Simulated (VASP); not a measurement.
**1T-GeF2 monolayer: relaxation and electronic structure**

How does 1T-GeF2 monolayer behave as a surface?

Main program and level: VASP 6.6.1; r2SCAN; plane waves and PAW (F, Ge).

### Step 1. Set-up

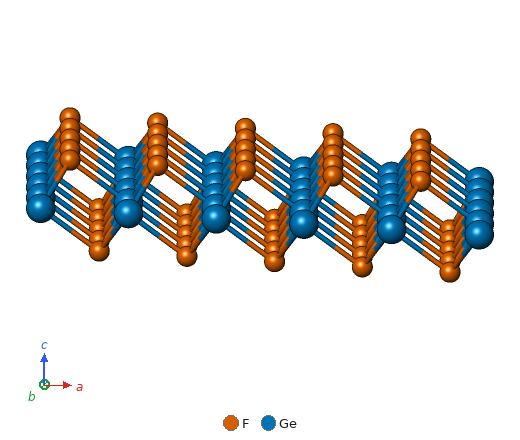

Start, viewed nearly edge on; fluorine orange, germanium blue. 5×5×1 cells are drawn. Some periodic images of atoms are drawn too.

The cell holds 3 atoms: 2 F and 1 Ge. Its edges and angles: a = 2.413 Å, b = 2.413 Å, c = 20.051 Å, α = 90.0°, β = 90.0°, γ = 120.0°. Vacuum lies along c.

Coordinates:

```
F Ge
1.0
     2.41304    0.00000    0.00000
    -1.20652    2.08975    0.00000
     0.00000    0.00000   20.05132
F Ge
2 1
Direct
  0.66667 0.33333 0.44885
  0.33333 0.66667 0.55115
  0.00000 0.00000 0.50000
```

### Step 2. Relaxing the slab

The sheet's cell relaxes in its plane with the atoms, while the vacuum is kept.

INCAR

```
SYSTEM = GeF2
PREC = Normal
ENCUT = 520
EDIFF = 1E-05
NELM = 120
ISMEAR = -1
SIGMA = 0.05
LREAL = .FALSE.
ALGO = Normal
METAGGA = R2SCAN
LASPH = .TRUE.
NBANDS = 15
LORBIT = 11
LWAVE = .FALSE.
LCHARG = .FALSE.
KPAR = 2
IBRION = 2
NSW = 40
ISIF = 3
EDIFFG = -0.02
POTIM = 0.4
IDIPOL = 3
LDIPOL = .TRUE.
DIPOL = 0.5 0.5 0.5
LATTICE_CONSTRAINTS = .TRUE. .TRUE. .FALSE.
```

POSCAR

```
GeF2
1.0
    2.4130400000      0.0000000000      0.0000000000
   -1.2065200000      2.0897539403      0.0000000000
    0.0000000000      0.0000000000     20.0513208618
F Ge
2 1
Direct
    0.6666666667      0.3333333333      0.4488482361
    0.3333333333      0.6666666667      0.5511517639
    0.0000000000      0.0000000000      0.5000000000
```

KPOINTS

```
Automatic mesh
0
Gamma
18 18 1
0 0 0
```

The projector-augmented-wave data sets are F and Ge (PBE family, release 64).

Run with:

```
$ mpirun -np 2 vasp_std
```

Output:

```text
[banner, memory and clock lines left out]
running    2 mpi-ranks, on    1 nodes
 distrk:  each k-point on    1 cores,    2 groups
 distr:  one band on    1 cores,    1 groups

 POSCAR found type information on POSCAR F Ge
 POSCAR found :  2 types and       3 ions
|                                                                             |
|               ----> ADVICE to this user running VASP <----                  |
|                                                                             |
|     You enforced a specific xc type in the INCAR file but a different       |
|     [... a line on the potential file left out ...]
|     I HOPE YOU KNOW WHAT YOU ARE DOING!                                     |
|                                                                             |

 LDA part: xc-table for (None), standard interpolation
 POSCAR, INCAR and KPOINTS ok, starting setup
 FFT: planning ... GRIDC
 FFT: planning ... GRID_SOFT
 FFT: planning ... GRID
 WAVECAR not read
 entering main loop
       N       E                     dE             d eps       ncg     rms          rms(c)
DAV:   1     0.153035543460E+03    0.15304E+03   -0.89760E+03  1230   0.985E+02
DAV:   2    -0.547893492772E+01   -0.15851E+03   -0.14983E+03  1609   0.260E+02
DAV:   3    -0.165227892499E+02   -0.11044E+02   -0.10783E+02  1488   0.760E+01
DAV:   4    -0.166161076225E+02   -0.93318E-01   -0.93287E-01  1278   0.790E+00
DAV:   5    -0.166169571187E+02   -0.84950E-03   -0.84944E-03  1467   0.722E-01    0.108E+01
DAV:   6    -0.101785735039E+02    0.64384E+01   -0.22352E+00  1516   0.136E+01    0.589E+00
DAV:   7    -0.100442364174E+02    0.13434E+00   -0.14475E+00  1509   0.105E+01    0.230E+00
DAV:   8    -0.998833909763E+01    0.55897E-01   -0.75175E-01  1488   0.526E+00    0.181E+00
DAV:   9    -0.995791654073E+01    0.30423E-01   -0.51681E-02  1236   0.203E+00    0.509E-01
DAV:  10    -0.994929933888E+01    0.86172E-02   -0.38473E-02  1390   0.144E+00    0.157E-01
DAV:  11    -0.994865672000E+01    0.64262E-03   -0.23721E-03  1159   0.459E-01    0.421E-02
DAV:  12    -0.994892877007E+01   -0.27205E-03   -0.68480E-04  1285   0.105E-01    0.236E-02
DAV:  13    -0.994890434443E+01    0.24426E-04   -0.25777E-04  1229   0.970E-02    0.275E-02
DAV:  14    -0.994899527058E+01   -0.90926E-04   -0.98854E-05  1101   0.404E-02    0.188E-02
DAV:  15    -0.994898986942E+01    0.54012E-05   -0.47123E-05  1292   0.475E-02
   1 F= -.99489899E+01 E0= -.99440161E+01  d E =-.994899E+01
 curvature:   0.00 expect dE= 0.000E+00 dE for cont linesearch  0.000E+00
 trial: gam= 0.00000 g(F)=  0.416E+02 g(S)=  0.531E+02 ort = 0.000E+00 (trialstep = 0.100E+01)
 search vector abs. value=  0.947E+02
 bond charge predicted
       N       E                     dE             d eps       ncg     rms          rms(c)
DAV:   1    -0.554014868139E+02   -0.45452E+02   -0.43101E+03  1734   0.304E+02    0.410E+01
DAV:   2    -0.319470262023E+02    0.23454E+02   -0.27278E+02  1376   0.120E+02    0.270E+01
DAV:   3    -0.113322483137E+02    0.20615E+02   -0.30125E+01  1357   0.501E+01    0.152E+01
DAV:   4    -0.970412497471E+01    0.16281E+01   -0.52911E+00  1388   0.185E+01    0.662E+00
DAV:   5    -0.950829988766E+01    0.19583E+00   -0.15538E+00  1306   0.949E+00    0.214E+00
DAV:   6    -0.946065193928E+01    0.47648E-01   -0.16173E-01  1467   0.334E+00    0.786E-01
DAV:   7    -0.945575688121E+01    0.48951E-02   -0.49417E-02  1572   0.187E+00    0.202E-01
DAV:   8    -0.945782665397E+01   -0.20698E-02   -0.10964E-02  1516   0.815E-01    0.432E-01
DAV:   9    -0.945341236382E+01    0.44143E-02   -0.69975E-03  1537   0.647E-01    0.523E-02
DAV:  10    -0.945639014771E+01   -0.29778E-02   -0.17251E-03  1453   0.295E-01    0.269E-02
DAV:  11    -0.945672416865E+01   -0.33402E-03   -0.16559E-04  1481   0.102E-01    0.179E-02
DAV:  12    -0.945688044816E+01   -0.15628E-03   -0.86529E-05  1362   0.731E-02    0.171E-02
DAV:  13    -0.945681480546E+01    0.65643E-04   -0.22203E-05  1331   0.445E-02    0.131E-02
DAV:  14    -0.945662708195E+01    0.18772E-03   -0.11923E-05  1044   0.345E-02    0.128E-02
DAV:  15    -0.945661262267E+01    0.14459E-04   -0.50507E-06  1108   0.233E-02    0.127E-02
DAV:  16    -0.945659509812E+01    0.17525E-04   -0.25341E-06   919   0.174E-02    0.127E-02
DAV:  17    -0.945654726007E+01    0.47838E-04   -0.90655E-07  1192   0.106E-02    0.127E-02
DAV:  18    -0.945656626529E+01   -0.19005E-04   -0.52489E-07   898   0.807E-03    0.127E-02
DAV:  19    -0.945657667290E+01   -0.10408E-04   -0.19502E-07   940   0.497E-03    0.127E-02
DAV:  20    -0.945659398875E+01   -0.17316E-04   -0.13619E-07   891   0.426E-03    0.127E-02
DAV:  21    -0.945658970065E+01    0.42881E-05   -0.14414E-08   744   0.139E-03
   2 F= -.94565897E+01 E0= -.94565889E+01  d E =0.492400E+00
[... from here on, the cycles between the ionic steps are left out ...]
   3 F= -.23790336E+02 E0= -.23790336E+02  d E =-.138413E+02
   4 F= -.23939043E+02 E0= -.23939043E+02  d E =-.139901E+02
   5 F= -.23983468E+02 E0= -.23983468E+02  d E =-.140345E+02
   6 F= -.23981020E+02 E0= -.23981020E+02  d E =-.140320E+02
   7 F= -.23984463E+02 E0= -.23984463E+02  d E =-.344343E-02
   8 F= -.23985270E+02 E0= -.23985270E+02  d E =-.425019E-02
   9 F= -.23985254E+02 E0= -.23985254E+02  d E =-.423396E-02
  10 F= -.23985778E+02 E0= -.23985778E+02  d E =-.524265E-03
  11 F= -.23986437E+02 E0= -.23986437E+02  d E =-.118388E-02
  12 F= -.23985883E+02 E0= -.23985883E+02  d E =-.629349E-03
 curvature:  -2.03 expect dE=-0.624E-03 dE for cont linesearch -0.541E-03
 ZBRENT: bracketing found
 ZBRENT: interpolating
 opt :   3.4471  next Energy=   -23.986609 (dE=-0.136E-02)
 bond charge predicted
       N       E                     dE             d eps       ncg     rms          rms(c)
DAV:   1    -0.239853915122E+02    0.49273E-03   -0.83049E-01  1110   0.850E+00    0.333E-01
DAV:   2    -0.239867214334E+02   -0.13299E-02   -0.17992E-02  1110   0.125E+00    0.661E-02
DAV:   3    -0.239865307766E+02    0.19066E-03   -0.30419E-04  1222   0.171E-01    0.391E-02
DAV:   4    -0.239864797860E+02    0.50991E-04   -0.10874E-04  1306   0.103E-01    0.987E-03
DAV:   5    -0.239864839473E+02   -0.41613E-05   -0.11895E-05   856   0.340E-02
  13 F= -.23986484E+02 E0= -.23986484E+02  d E =-.123036E-02
 curvature:  -0.64 expect dE=-0.678E-05 dE for cont linesearch -0.424E-05
 trial: gam= 0.00000 g(F)=  0.925E-05 g(S)=  0.127E-05 ort =-0.762E-04 (trialstep = 0.135E+01)
 search vector abs. value=  0.105E-04
 reached required accuracy - stopping structural energy minimisation
```

Elapsed: 4 min, on 2 MPI ranks of AMD EPYC 9R45, shared host; peak memory 0.35 GiB; 7.2 min of CPU time.

Lines that name or quote the potential files are left out of all logs, and their timing lines are given in words.

OUTCAR, selected parts (step 2):

```text
ion  position               nearest neighbor table
   1  0.667  0.333  0.449-   3 1.73   3 1.73   3 1.73
   2  0.333  0.667  0.551-   3 1.73   3 1.73   3 1.73
   3  0.000  0.000  0.500-   1 1.73   2 1.73   2 1.73   1 1.73   1 1.73   2 1.73

  LATTYP: Found a hexagonal cell.
 ALAT       =     2.4130400000
 C/A-ratio  =     8.3095683709

 Subroutine GETGRP returns: Found 12 space group operations
 (whereof 12 operations were pure point group operations)

The static configuration has the point symmetry D_3d.

 Found     37 irreducible k-points:

   k-points           NKPTS =     37   k-points in BZ     NKDIM =     37   number of bands    NBANDS=     15

   dimension x,y,z NGX =    14 NGY =   14 NGZ =  112
   dimension x,y,z NGXF=    28 NGYF=   28 NGZF=  224

   ENCUT  =  520.0 eV  38.22 Ry    6.18 a.u.   4.49  4.49 37.28*2*pi/ulx,y,z

   NELECT =      18.0000    total number of electrons

 k-points in reciprocal lattice and weights: Automatic mesh
   0.00000000  0.00000000  0.00000000       0.003
   0.05555556  0.00000000  0.00000000       0.019
   0.11111111  0.00000000  0.00000000       0.019
   0.16666667 -0.00000000  0.00000000       0.019
   0.22222222  0.00000000  0.00000000       0.019
   0.27777778 -0.00000000  0.00000000       0.019
   0.33333333  0.00000000  0.00000000       0.019
   0.38888889  0.00000000  0.00000000       0.019
   0.44444444  0.00000000  0.00000000       0.019
[...]
0.33333333  0.27777778  0.00000000       0.037
   0.33333333  0.33333333  0.00000000       0.006

 dipolmoment           0.000000      0.000000      0.000000 electrons x Angstroem

 average (electrostatic) potential at core
       1 -88.9113       2 -88.9113       3 -46.1088

 E-fermi :  -4.4724

 k-point     1 :       0.0000    0.0000    0.0000
  band No.  band energies     occupation
    ...
      5      -9.2406      2.00000
      6      -9.2379      2.00000
      7      -9.1907      2.00000
      8      -9.1880      2.00000
      9      -7.1357      2.00000
     10      -1.7298      0.00000
     11       2.2941      0.00000
     12       2.5757      0.00000
     13       2.9628      0.00000
     14       3.9608      0.00000
    ...

 k-point     2 :       0.0556    0.0000    0.0000
  band No.  band energies     occupation
    ...
      5      -9.3632      2.00000
      6      -9.2806      2.00000
      7      -9.2638      2.00000
      8      -9.1838      2.00000
      9      -7.0576      2.00000
     10      -1.6007      0.00000
     11       2.3615      0.00000
     12       2.6418      0.00000
     13       3.0251      0.00000
     14       3.6561      0.00000
    ...

 k-point     3 :       0.1111    0.0000    0.0000
  band No.  band energies     occupation
    ...
      5      -9.6689      2.00000
      6      -9.4718      2.00000
      7      -9.3662      2.00000
      8      -9.1887      2.00000
      9      -6.8648      2.00000
     10      -1.2419      0.00000
     11       2.4767      0.00000
     12       2.6516      0.00000
     13       2.8576      0.00000
     14       3.2505      0.00000
    ...

  Total       -0.0070297     -0.0070297     -1.1111597      0.0000000      0.0000000      0.0000000
  in kB       -0.0746671     -0.0746671    -11.8023357      0.0000000      0.0000000      0.0000000
  external PRESSURE =      -3.9838900 kB  Pullay stress =       0.0000000 kB

  energy-cutoff  :      520.00
  volume of cell :      150.84
      direct lattice vectors                 reciprocal lattice vectors
     2.947289105  0.000000000  0.000000000     0.339294845  0.195891970  0.000000000
    -1.473644553  2.552427237  0.000000000     0.000000000  0.391783940  0.000000000
     0.000000000  0.000000000 20.051320862     0.000000000  0.000000000  0.049872026

 POSITION                                       TOTAL-FORCE (eV/Angst)
 -----------------------------------------------------------------------------------
      1.47364      0.85081      8.63173        -0.000000      0.000000      0.010946
     -0.00000      1.70162     11.41959         0.000000     -0.000000     -0.010946
      0.00000      0.00000     10.02566        -0.000000      0.000000      0.000000
 -----------------------------------------------------------------------------------
    total drift:                               -0.000000      0.000000      0.000000

  FREE ENERGIE OF THE ION-ELECTRON SYSTEM (eV)
  ---------------------------------------------------
  free  energy   TOTEN  =       -23.9864839473 eV

  energy  without entropy=      -23.9864839473  energy(sigma->0) =      -23.98648395

 reached required accuracy - stopping structural energy minimisation

 vacuum level on the upper side and lower side of the slab         2.264         2.264

 total charge
# of ion       s       p       d       tot
------------------------------------------
    1        1.802   4.346   0.000   6.148
    2        1.802   4.346   0.000   6.148
    3        1.468   0.537   0.109   2.113
--------------------------------------------------
tot          5.071   9.229   0.109  14.409

[... 3 further parts left out ...]
```

The gap is read on the k-mesh alone, so it is an upper bound where the band edges lie off the mesh. The PAW data sets were made with PBE, which is usual practice but a small mismatch for other functionals. After so large a change of volume the plane waves of the start cell no longer fit, so the final stress carries a basis-set error. The data set Ge keeps the semicore shell frozen, which is cheaper and a little less accurate. The run keeps the 12 symmetry operations of its start, so it cannot find a distortion of lower symmetry.

The steps of the relaxation:

```csv
step,energy less that of the first step (eV),largest force (eV/Å),pressure (GPa),volume (Å³)
1,0.0000,23.2260,73.10,101.11
2,0.4924,3.2382,-25.77,253.84
3,-13.8413,0.9712,-4.60,161.42
4,-13.9901,0.4458,-2.50,156.63
5,-14.0345,0.1260,-0.37,152.27
6,-14.0320,0.0278,-0.97,153.40
7,-14.0355,0.1562,-0.04,150.84
8,-14.0363,0.1006,-0.33,151.62
9,-14.0363,0.1037,-0.31,151.58
10,-14.0368,0.0634,-0.35,151.41
11,-14.0374,0.0310,-0.40,151.09
12,-14.0369,0.0630,-0.45,150.45
13,-14.0375,0.0109,-0.40,150.84
```

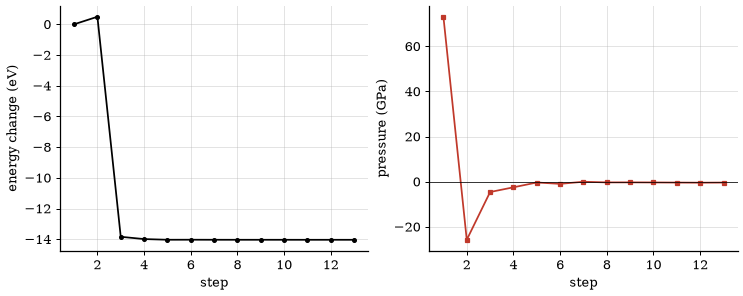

Energy and pressure along the relaxation.

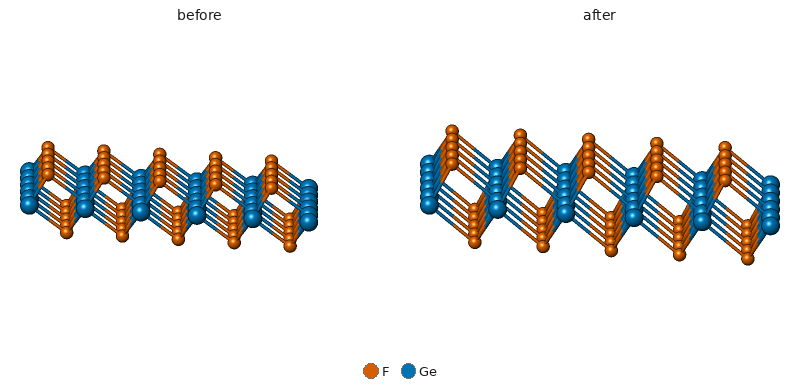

The structure before and after the relaxation, drawn at the same scale.

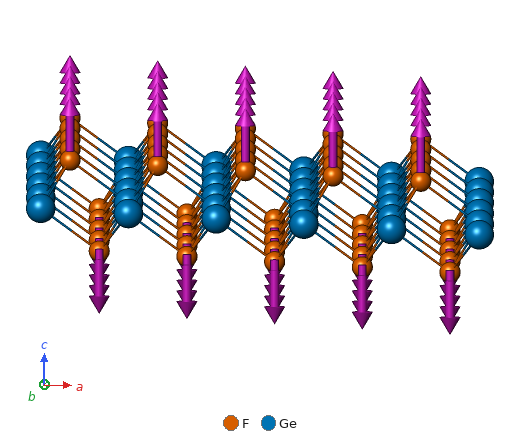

Displacements in the relaxation, exaggerated, measured against the changing cell; the longest in the cell stands for 0.37 Å. 5×5×1 cells are drawn. Some periodic images of atoms are drawn too.

| cell as run | before | after | change |
| --- | --- | --- | --- |
| a (Å) | 2.413 | 2.947 | +22.1 % |
| b (Å) | 2.413 | 2.947 | +22.1 % |

The atoms that moved most (Å, along periodic axes as changes of fractional coordinates times the final cell, across vacuum about the mean position):

```
atom     dx     dy      dz  length
  F2  0.000  0.000   0.368   0.368
  F1  0.000  0.000  -0.368   0.368
```

Final coordinates:

```xyz
3
Lattice="2.9473 0.0000 0.0000 -1.4736 2.5524 0.0000 0.0000 0.0000 20.0513" Properties=species:S:1:pos:R:3
F     1.4736    0.8508    8.6317
F     0.0000    1.7016   11.4196
Ge    0.0000    0.0000   10.0257
```

This step gave:

```yaml
electronic_cycles: 112
electrons: 18
free_energy_toten: -23.99 eV
fermi_energy: -4.472 eV
metallic: no
dipole_moment: 0, 0, 0 e·Å
gap_on_the_k_mesh: 2.195 eV
least_direct_gap_on_the_k_mesh: 2.568 eV
```

The run ended after 13 ionic steps, 14.037 eV below its first step, once forces and stress met EDIFFG = -0.02.

(Continued in part 2 of 3.)

[Lines on the potential files, build, host, timing and source positions are cut from VASP's logs without a mark.]

[Logs are printed without paths, hosts, clocks, repeated set-up lines and the standing remarks that a program may print on its own settings, such as how far it seeks lower states.]

[Hosts, paths, dates, database ids (printed as entryN), source tags and the programs' standing remarks are cut or masked in the printed files.]

[Runs that stopped without an error message from VASP are left out.]

[In band tables of VASP the shares of atoms and orbitals are scaled to a sum of 1 inside the atoms' spheres.]
